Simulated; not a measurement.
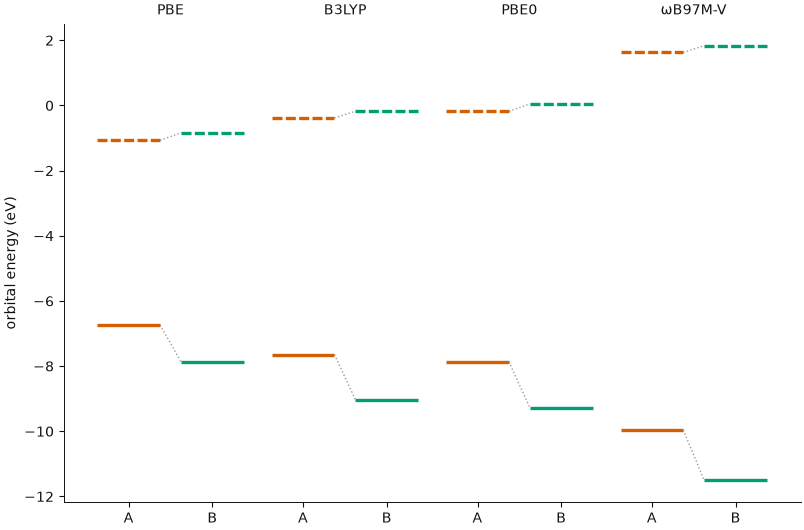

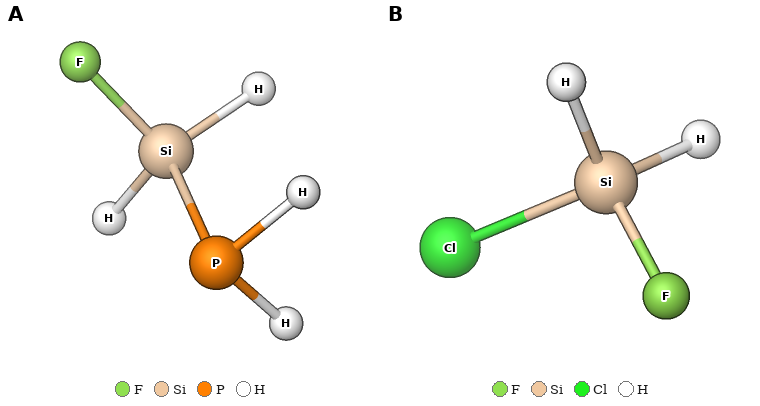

One change: A, SiPH₄F (SMILES F[SiH2]P), becomes B, SiH₂ClF (SMILES F[SiH2]Cl). PH₂ on Si is replaced by Cl. HOMO (solid) and LUMO (dashed) computed in def2-TZVPP at PBE0-D4/def2-TZVP geometries, both minima by their frequencies, gas phase. Empty levels above zero depend strongly on the basis.

Q: What does the change do to HOMO and LUMO?

A: PBE: the HOMO falls by 1.13 eV, the LUMO rises by 0.23 eV, and the separation goes from 5.67 to 7.03 eV. B3LYP: the HOMO falls by 1.39 eV, the LUMO rises by 0.20 eV, and the separation goes from 7.26 to 8.85 eV. PBE0: the HOMO falls by 1.41 eV, the LUMO rises by 0.23 eV, and the separation goes from 7.68 to 9.32 eV. ωB97M-V: the HOMO falls by 1.55 eV, the LUMO rises by 0.21 eV, and the separation goes from 11.58 to 13.35 eV.

Q: Do the functionals agree on the effect?

A: They agree on the direction for both levels; the HOMO shift lies between −1.55 and −1.13 eV and the LUMO shift between 0.20 and 0.23 eV, while the separations themselves differ by up to 6.3 eV between functionals.
